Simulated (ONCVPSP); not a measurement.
**C: generating and testing an ONCV potential**

Aim: build the potential from the settings below, then test how well it stands in for the atom: other configurations, scattering, ghost states and the plane-wave cutoff that it needs.

The numbers are computed with ONCVPSP 4.0.1.1 (patched build) (PBE, scalar-relativistic, spin-unpolarised reference atom).

### 1 Settings

Typed settings, in words:

```
element                 : carbon (C, Z = 6)
type                    : optimised norm-conserving Vanderbilt (ONCV)
frozen core             : [He]
valence charge          : 4
reference configuration : 2s2 2p2
partial waves           : 2s: rc 0.85 bohr, ncon 4, nbas 7, qcut 6.8 1/bohr, 2 projectors, debl 2.2 Ha; 2p: rc 2.90 bohr, ncon 4, nbas 7, qcut 3.9 1/bohr, 2 projectors, debl 2 Ha
local potential         : polynomial inside 0.75 bohr (lpopt 5, dvloc0 1 Ha)
core correction         : polynomial model core, fcfact 0.55
```

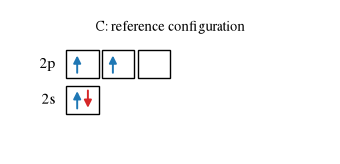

The outer shells as boxes. The arrows follow Hund's rule for the drawing; the calculation itself is spin-unpolarised.

The nodes and maxima of the atom's own shells, from an earlier all-electron run, set the scale for the radii.

All-electron outer shells of the reference configuration (PBE, scalar-relativistic, ld1.x):

```
shell  level (eV)  outermost node (bohr)  outermost maximum (bohr)
   1s     -273.38                      –                      0.17
   2s      -13.75                   0.38                      1.22
   2p       -5.29                      –                      1.20
```

### 2 The generation run

The input, C.dat:

```
# ATOM AND REFERENCE CONFIGURATION
# atsym  z   nc   nv     iexc    psfile
  C 6.00    1    2        4      upf
#
#   n    l    f
    1    0    2.00
    2    0    2.00
    2    1    2.00
#
# PSEUDOPOTENTIAL AND OPTIMIZATION
# lmax
    1
#
#   l,   rc,      ep,       ncon, nbas, qcut
    0    0.85    0.00    4    7    6.80
    1    2.90    0.00    4    7    3.90
#
# LOCAL POTENTIAL
# lloc, lpopt,  rc(5),   dvloc0
    4    5    0.75    1.00
#
# VANDERBILT-KLEINMAN-BYLANDER PROJECTORs
# l, nproj, debl
    0    2    2.20
    1    2    2.00
#
# MODEL CORE CHARGE
# icmod, fcfact, rcfact
    1    0.55    0.00
#
# LOG DERIVATIVE ANALYSIS
# epsh1, epsh2, depsh
   -2.00    5.00    0.02
#
# OUTPUT GRID
# rlmax, drl
    6.00    0.01
#
# TEST CONFIGURATIONS
# ncnf
    4
# nvcnf
#   n    l    f
    2
    2    0    2.00
    2    1    1.00
#
    2
    2    0    2.00
    2    1    0.00
#
    2
    2    0    1.00
    2    1    0.00
#
    2
    2    0    0.00
    2    1    4.00
#
```

On the command line:

```bash
$ oncvpsp.x < C.dat > C.out
```

The output, C.out (without the consistency checks and plot data):

```text
ONCVPSP  (Optimized Norm-Conservinng Vanderbilt PSeudopotential)
scalar-relativistic version 4.0.1.1, modified

#   n    l    f        energy (Ha)
    1    0    2.00    -1.0046540E+01
    2    0    2.00    -5.0533470E-01
    2    1    2.00    -1.9423794E-01

Reference configufation results
  iterations    25
  all-electron total energy (Ha)   -3.77648101D+01

Begin loop to  construct optimized pseudo wave functions
and semi-local pseudopoentials for all angular momenta

   Wellstate for l =  0  n =  3
     eigenvalue =   1.6947
     asymptotic potential =   2.1947
     half-point radius =  2.2041

Calculating optimized projector #   1

 for l=   0

    Fraction of norm inside rc  0.121772
    Optimizing pswf for qcut=   6.82 a_B^-1,  ecut=  23.28 Ha
    Residual kinetic energy error=  1.04D-03 Ha

    Energy error per electron        Cutoff
         Ha          eV             Ha
         0.01000     0.27211       12.11
         0.00100     0.02721       29.63
         0.00010     0.00272      155.19
         0.00001     0.00027      188.82

Calculating optimized projector #   2

 for l=   0

    Fraction of norm inside rc  0.086005
    Optimizing pswf for qcut=   6.82 a_B^-1,  ecut=  23.28 Ha
    Residual kinetic energy error=  1.32D-02 Ha

    Energy error per electron        Cutoff
         Ha          eV             Ha
         0.01000     0.27211       36.00
         0.00100     0.02721      173.25
         0.00010     0.00272      231.52
         0.00001     0.00027      264.52

   Wellstate for l =  1  n =  5
     eigenvalue =   1.8058
     asymptotic potential =   2.3058
     half-point radius =  5.4093

Calculating optimized projector #   1

 for l=   1

    Fraction of norm inside rc  0.871517
    Optimizing pswf for qcut=   3.90 a_B^-1,  ecut=   7.62 Ha
    Residual kinetic energy error=  1.36D-04 Ha

    Energy error per electron        Cutoff
         Ha          eV             Ha
         0.01000     0.27211        5.00
         0.00100     0.02721        6.54
         0.00010     0.00272        7.99
         0.00001     0.00027       17.29

Calculating optimized projector #   2

 for l=   1

    Fraction of norm inside rc  0.227197
    Optimizing pswf for qcut=   3.90 a_B^-1,  ecut=   7.62 Ha
    Residual kinetic energy error=  8.76D-03 Ha

    Energy error per electron        Cutoff
         Ha          eV             Ha
         0.01000     0.27211        7.48
         0.00100     0.02721       19.24
         0.00010     0.00272       24.43
         0.00001     0.00027       31.47

Construct Vanderbilt / Kleinmman-Bylander projectors

B matrix Hermiticity error, ll=   0
   1   2    8.4474E-05

  Orthonormal projector coefficients -8.8793E+02  4.6634E+00

B matrix Hermiticity error, ll=   1
   1   2    1.9224E-05

  Orthonormal projector coefficients -3.0323E+00 -7.7829E-01

Model core correction analysis
  based on d2Exc/dn_idn_j

d2excae - all-electron derivatives

   -4.994279D-02   -4.157155D-02
   -4.147829D-02   -3.742435D-02

d2excps - pseudofunction derivatives with no core correction

   -5.062573D-02   -4.171235D-02
   -4.161752D-02   -3.813413D-02

rms 2nd derivative error    5.023458E-04

Polynomial model core charge

d2excps - pseudofunction derivatives with core correction

   -4.898862D-02   -4.136718D-02
   -4.127087D-02   -3.807471D-02

rms 2nd derivative error    5.954419E-04

Pseudoatom total energy   -5.244296

Diagnostic tests using Vanderbilt-Kleinman-Bylander pseudopotentials
  1 or more projectors used as specified by nproj input data

   l    rcore       rmatch      e in        delta e   norm test  slope test

   0   0.8532584   0.8791652  -0.5053347   0.0000023   1.0000313   1.0000222
   0   0.8532584   0.8791652   1.6946653   0.0000542   1.0001877   1.0001877

   1   2.9084838   2.9967916  -0.1942379  -0.0000003   1.0000132   1.0000146
   1   2.9084838   2.9967916   1.8057621   0.0000004   1.0000301   1.0000301

 Testing for bound ghosts
   n   l    E NL Schr. Eq   E Basis Diag.   E Cutoff

       0                     -780.105749    254.72  WARNING - GHOST(-)
   1   0       -0.505332       -0.321230    254.72

   2   1       -0.194238       -0.194138     26.33

 Testing for highly-localized positive-energy ghosts
       l    <radius>/rc     E Basis Diag.   E Cutoff

       0        0.677843       72.969037    254.72  WARNING - GHOST(+)

       0        0.789382      160.862921    254.72  WARNING - GHOST(+)

Test configuration 0

   n   l     f        eae           eps        diff
   1   0  2.0000  -10.04653975
   2   0  2.0000   -0.50533470   -0.50533239    2.31D-06
   2   1  2.0000   -0.19423794   -0.19423821   -2.72D-07

    Total energies and differences
      AE_ref= -3.77648101D+01  AE_tst= -3.77648101D+01  dif=  0.00D+00
      PS_ref= -5.24429588D+00  PS_tst= -5.24429588D+00  dif=  1.51D-14
      PSP excitation error= -1.51D-14

Test configuration 1

   n   l     f        eae           eps        diff
   1   0  2.0000  -10.59828850
   2   0  2.0000   -0.94660504   -0.93740893    9.20D-03
   2   1  1.0000   -0.62491307   -0.60446751    2.04D-02

    Total energies and differences
      AE_ref= -3.77648101D+01  AE_tst= -3.73656641D+01  dif=  3.99D-01
      PS_ref= -5.24429588D+00  PS_tst= -4.85274502D+00  dif=  3.92D-01
      PSP excitation error=  7.60D-03

Test configuration 2

   n   l     f        eae           eps        diff
   1   0  2.0000  -11.33875003
   2   0  2.0000   -1.48389780   -1.44164797    4.22D-02

    Total energies and differences
      AE_ref= -3.77648101D+01  AE_tst= -3.64779494D+01  dif=  1.29D+00
      PS_ref= -5.24429588D+00  PS_tst= -4.01168575D+00  dif=  1.23D+00
      PSP excitation error=  5.43D-02

Test configuration 3

   n   l     f        eae           eps        diff
   1   0  2.0000  -12.19649715
   2   0  1.0000   -2.06185373   -2.00871928    5.31D-02

    Total energies and differences
      AE_ref= -3.77648101D+01  AE_tst= -3.47068548D+01  dif=  3.06D+00
      PS_ref= -5.24429588D+00  PS_tst= -2.28822044D+00  dif=  2.96D+00
      PSP excitation error=  1.02D-01

Test configuration 4

   n   l     f        eae           eps        diff
   1   0  2.0000  -10.11432822
   2   1  4.0000   -0.22387395   -0.23379814   -9.92D-03

    Total energies and differences
      AE_ref= -3.77648101D+01  AE_tst= -3.71409851D+01  dif=  6.24D-01
      PS_ref= -5.24429588D+00  PS_tst= -4.61301393D+00  dif=  6.31D-01
      PSP excitation error= -7.46D-03
```

Run time: 2.2 s. Hardware: 1 thread of Neoverse-V2, shared host.

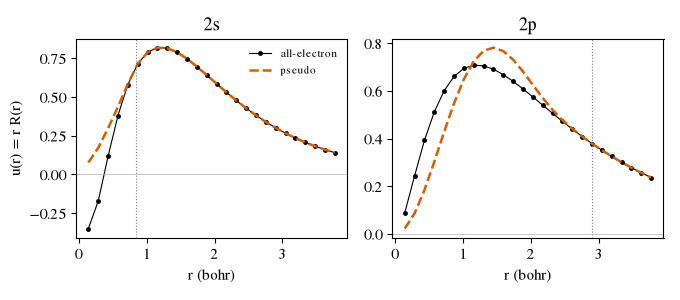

Bound waves of the atom and their pseudo partners (2s, 2p), with the matching radii dotted. The curves join 26 sampled radii.

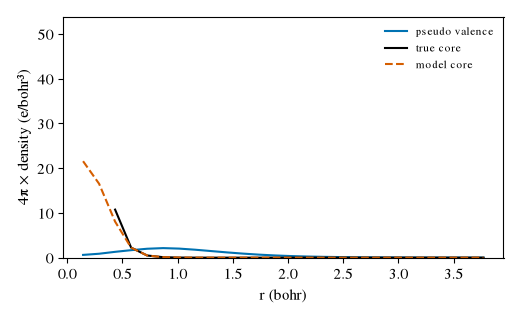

Valence density, true core and model core. The true core is left out near the nucleus, where the program caps it.

### 3 Transferability, from the output's test configurations

Energies count from the reference configuration 2s2 2p2; the error is all-electron less pseudo.

```tsv
valence configuration	charge	ΔE all-electron (eV)	error AE − PS (meV)
2s2 2p1	+1	10.861	+207
2s2 2p0	+2	35.019	+1478
2s1 2p0	+3	83.214	+2776
2s0 2p4	0	16.975	-203
```

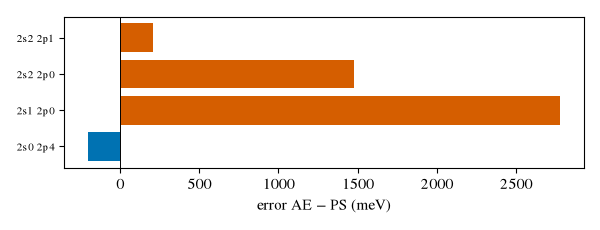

Error of the potential in each test configuration.

### 4 Does it scatter like the atom?

Taken from the files of the generation run. The phase is arctan(r·R′/R) of the radial function R, unwrapped, with energies in Ha. A pole is an energy at which the radial function vanishes at the test radius. The pseudo phase is shifted by a multiple of π to meet the all-electron one at the reference energy. Levels narrower than the energy grid can be missing from the poles. The last column is the largest difference on the grid between −0.5 and +0.5 Ha.

```tsv
channel	radius (bohr)	reference (Ha)	poles AE	poles PS	window around the reference with phases within 0.05 rad (Ha)	largest difference near zero (rad)
s	0.86	-0.51	none	none	the whole range	0.000
p	2.94	-0.19	-0.07, 1.70, 4.67	-0.07, 1.70, 3.73	below 2.5	0.014
```

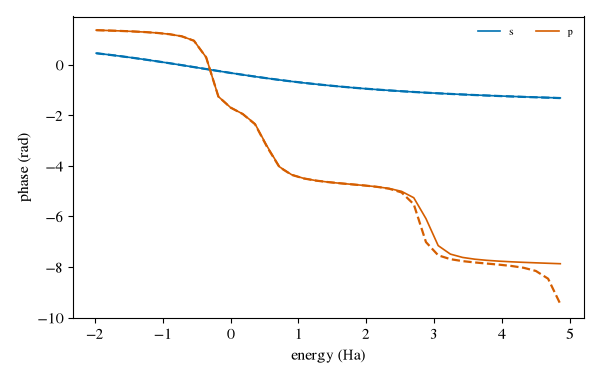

Phases by channel: all-electron solid, pseudo dashed.

### 5 Plane-wave cutoff and ghosts

From the same output: the cutoffs (Ha) at which the residual kinetic energy of the hardest occupied pseudo-wave falls to 1 and 0.1 mHa per electron are 30 Ha and 155 Ha.

The program's own ghost test: GHOST(-) flagged for s at -21227.8 eV; GHOST(+) flagged for s at 1985.6 eV, s at 4377.3 eV.

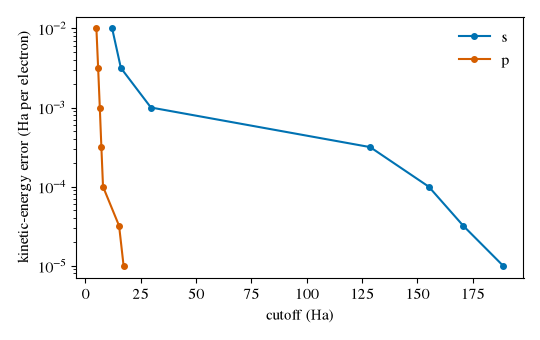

Convergence profile of the first projector's wave in each channel.

### 6 Results

| quantity | value |
| --- | --- |
| cutoffs for 1 and 0.1 mHa per electron, occupied waves | 30 Ha and 155 Ha |
| bound ghosts | s at -21227.76 eV |
| GHOST(+) flags | s at 1986 eV, s at 4377 eV |
| largest test error (AE − PS) | +2776 meV, for 2s1 2p0 |
| largest phase difference near zero energy, channels read | 0.014 rad |
| rms error of d²Exc/dn², without and with the model core | 0.50 and 0.60 mHa |

**Reading.** A bound ghost (s) makes it unfit for use: electrons can fall into a state that the atom doesn't have. The worst unpolarised test, 2s1 2p0, is off by 2776 meV on 83.2 eV; by total energies transferability rates as poor. That test lies far up in energy; among those under 40 eV, nearer to bonding, the largest error is 1478 meV. By its cutoff, 30 Ha for the looser tolerance, it is of middling hardness. The tighter tolerance needs 155 Ha, and converged work needs a cutoff nearer that. At the looser tolerance the 2s wave is the slowest; 2p needs 7 Ha. Near zero energy the phases of the channels with partial waves agree within 0.014 rad. The program also flags highly localised states, GHOST(+) (s). All of this concerns the isolated atom, not yet a solid.
